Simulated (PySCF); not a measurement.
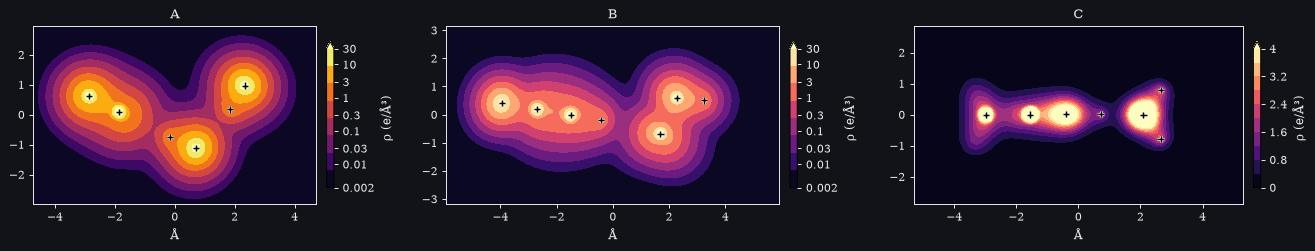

The electron density of 3 systems, each on a plane through atoms (crosses mark nuclei in the plane).

Computed with PySCF, wB97M-D3(BJ)/def2-TZVPD, SCF density, gas phase.

System 1: H$_{2}$O···C$_{2}$H$_{4}$N (charge +1), the plane of atoms H3, O1 and H4. Geometry: PBE0-D3(BJ)/def2-SVPD.

```xyz
10

O    -0.0236    0.1726    0.0978
H     0.0673   -0.5334   -1.0775
H    -0.8338    0.5480    0.4600
H     0.7173    0.3931    0.6732
C     0.2814   -2.3975   -4.2731
C     0.1988   -1.6797   -3.0312
N     0.1372   -1.1087   -2.0388
H    -0.6869   -2.8759   -4.4827
H     0.5297   -1.6955   -5.0831
H     1.0645   -3.1665   -4.1969
```

System 2: C$_{2}$HF···H$_{3}$NO (SMILES C#CF.NO), the plane of atoms N6, O5 and H7. Geometry: PBE0-D3(BJ)/def2-SVPD.

```yaml
atoms:
  - { symbol: C, position_ang: [0.3886, -0.3563, 0.0026] }
  - { symbol: C, position_ang: [0.7839, -0.8049, -1.0427] }
  - { symbol: F, position_ang: [1.2029, -1.2823, -2.1501] }
  - { symbol: H, position_ang: [0.0345, 0.0418, 0.9448] }
  - { symbol: O, position_ang: [-0.9912, 2.0718, 2.6198] }
  - { symbol: N, position_ang: [-0.6694, 0.7375, 2.8913] }
  - { symbol: H, position_ang: [-1.3327, 2.4857, 3.4221] }
  - { symbol: H, position_ang: [-1.5042, 0.2541, 3.2207] }
  - { symbol: H, position_ang: [0.0359, 0.7080, 3.6263] }
```

System 3: CO···HF···HF (SMILES [C-]#[O+].F.F), the molecular plane. Geometry: PBE0-D3(BJ)/def2-SVPD.

```tsv
atom	x (Å)	y (Å)	z (Å)
C	0.5372	-0.4946	0.1291
O	0.6286	0.5735	-0.2072
F	-2.4350	-3.3598	1.2615
H	-1.5060	-3.4036	1.1981
F	0.1853	-3.1650	0.9845
H	0.3392	-2.2820	0.6975
```

Q: Which map belongs to which system?

A: Panel A is system 3, CO···HF···HF: the plane holds C, O, F and H. C1···H6 (1.89 Å): the density falls to about 0.23 e/Å³ on the way. Panel B is system 2, C$_{2}$HF···H$_{3}$NO: the plane holds C, F, H, O and N. N6···H4 (2.18 Å): the density falls to about 0.12 e/Å³ on the way. Panel C is system 1, H$_{2}$O···C$_{2}$H$_{4}$N: the plane holds O, H, C and N. O1···H2 (1.37 Å): the density falls to about 0.68 e/Å³ on the way.

Timing: 3 timed runs behind this (inputs of 6 to 10 atoms) took 30 to 45 s of wall time each, on one thread of Arm Neoverse V2. The hosts were shared with other jobs.
